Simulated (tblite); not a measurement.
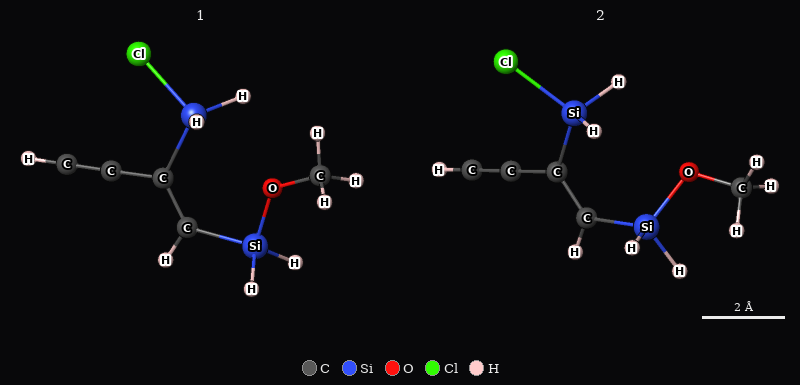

Two geometries of C$_{5}$H$_{9}$ClOSi$_{2}$, drawn at one scale. One is the start of a relaxation, the other its converged end. A ball-and-stick model, seen at a tilt.

The calculation used tblite, GFN2-xTB geometry optimisation, gas phase. 

> Which one is relaxed?

Structure 1 is the relaxed one. An H atom moves most after the best rigid fit: 1.36 Å. Largest moves by element: H 1.36 Å, Cl 1.04 Å, C 0.71 Å, Si 0.70 Å, O 0.58 Å. Some distances before and after: O–Si 3.157 → 2.662 Å, Si–Si 3.295 → 3.532 Å, C–Si 1.833 → 1.903 Å, O–Si 1.699 → 1.630 Å. Bond angles that change, for instance: Si–O–C 110.9° → 128.1°, C–Si–O 115.2° → 100.3°, Cl–Si–H 113.4° → 104.3°. Among other motions, groups turn about C–O by about 45°, C–Si by about 40°, C–Si by about 20°. The energy falls by 70.9 kJ/mol in 172 geometry steps.

Time and hardware: the GFN2-xTB geometry optimisation behind this (18 atoms in its input) took 3.2 s of wall time on one thread of Arm Neoverse N1, with a peak memory of 0.18 GiB. The host was shared, so the time is rough.
